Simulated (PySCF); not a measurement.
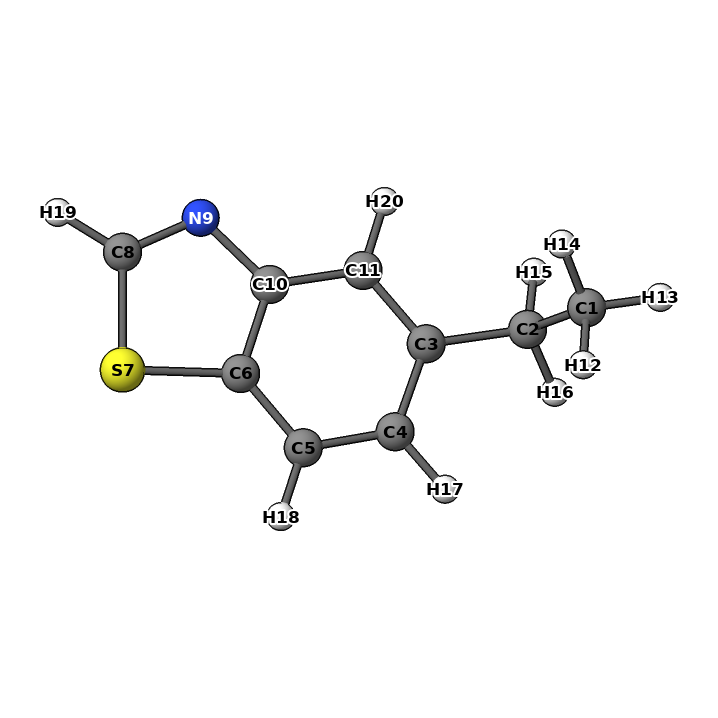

The questions are on Mulliken charges. The geometry was computed by an optimisation with PBE0-D3(BJ)/def2-SVP. No frequency run is at hand to confirm it as a minimum. Method: PBE0/pcSseg-1, gas phase (PySCF 2.14.0).

Which atom carries the highest charge (most positive or least negative)?

S7 (0.28 e).

And the lowest?

C6 (−0.42 e).

List the Mulliken charges.

```
atom  value (e)
  C1      −0.27
  C2      −0.14
  C3      −0.26
  C4      −0.04
  C5       0.01
  C6      −0.42
  S7       0.28
  C8      −0.03
  N9      −0.40
 C10       0.24
 C11       0.04
 H12       0.12
 H13       0.12
 H14       0.12
 H15       0.12
 H16       0.13
 H17       0.08
 H18       0.09
 H19       0.14
 H20       0.08
```

Mulliken values depend strongly on the basis set and can even reverse the polarity of a bond.

The PBE0/pcSseg-1 NMR shielding run behind this (20 atoms in its input) needed 37 s (wall time) on 2 threads of AMD EPYC 9R45, with a peak memory of 1.9 GiB. The host was shared, so the time is rough.
